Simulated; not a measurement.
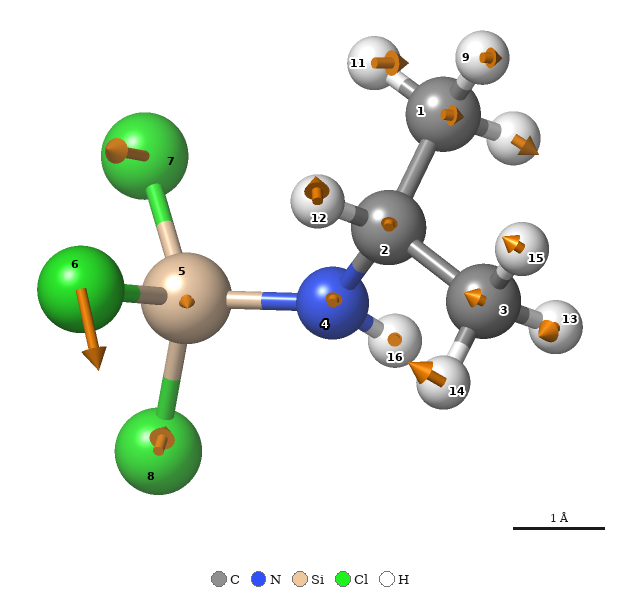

This is a relaxation of C$_{3}$H$_{8}$Cl$_{3}$NSi. The starting structure is drawn; orange arrows show the displacements, at their true length. The two geometries are superimposed by the best rigid fit.

Style: ball-and-stick. Shown at a tilt.

The start comes from GFN2-xTB.

Level of theory: RKS PBE0-D4/def2-TZVP.

The input:
```yaml
crystal:
  periodic: [false, false, false]
  atoms:
    - {symbol: C, position_ang: [1.450870, 0.281370, -0.819730]}
    - {symbol: C, position_ang: [0.500290, -0.002930, 0.341410]}
    - {symbol: C, position_ang: [0.967710, -1.200970, 1.161020]}
    - {symbol: N, position_ang: [-0.852130, -0.257130, -0.138340]}
    - {symbol: Si, position_ang: [-2.095470, 0.888420, -0.364250]}
    - {symbol: Cl, position_ang: [-2.142710, 2.073310, 1.262860]}
    - {symbol: Cl, position_ang: [-1.872090, 2.080860, -1.994410]}
    - {symbol: Cl, position_ang: [-3.801220, -0.165960, -0.574550]}
    - {symbol: H, position_ang: [2.447580, 0.497270, -0.445460]}
    - {symbol: H, position_ang: [1.506640, -0.580250, -1.481680]}
    - {symbol: H, position_ang: [1.099470, 1.135990, -1.391890]}
    - {symbol: H, position_ang: [0.450030, 0.878320, 0.987110]}
    - {symbol: H, position_ang: [1.037440, -2.085580, 0.531090]}
    - {symbol: H, position_ang: [0.264900, -1.400660, 1.965320]}
    - {symbol: H, position_ang: [1.945460, -1.004340, 1.591530]}
    - {symbol: H, position_ang: [-0.906760, -1.137720, -0.630040]}
basis:
  gaussian: {orbitals: def2-TZVP}
hamiltonian: {xc: pbe0, dispersion: d4}
relax: {f_tol: 0.005, max_steps: 150}
```

Run as
```bash
dft run in.yaml --threads 4 --pin off --events-out ev --progress --plain --max-ram 41984MiB --backend cuda --devices 0, --max-vram 37GiB
```

Q: Atoms of which element are displaced furthest, and by how much?

A: Chlorine: up to 0.94 Å, against 0.48 Å for hydrogen.

Q: Describe the change and its energy.

A: The largest moves after the best rigid fit, 0.94 Å, are those of Cl6 and Cl7. Largest moves by element: Cl 0.94 Å, H 0.48 Å, C 0.28 Å, N 0.18 Å, Si 0.16 Å. Some distances before and after: N4–Si5 1.706 → 1.675 Å, Si5–Cl6 2.013 → 2.041 Å, Si5–Cl8 2.016 → 2.033 Å, Si5–Cl7 2.032 → 2.042 Å. Bond angles that change, for instance: N4–Si5–Cl6 107.8° → 112.2°, C2–N4–H16 111.3° → 115.3°, Cl6–Si5–Cl7 107.8° → 105.2°. Among other motions, groups turn about N4–Si5 by about 25°. The energy falls by 5.66 kJ/mol in 24 accepted moves (25 points after the start). Largest force component: 0.95 eV/Å at the start, 0.00088 eV/Å at the end. The line search rejected the trial step at point 17 of the run, counted from 0. The run took about 80 s of wall time on a shared GPU.

Hardware used: one NVIDIA H100 GPU, with 4 threads of AMD EPYC 7R13. The host and GPU were shared, and the program was a development build.
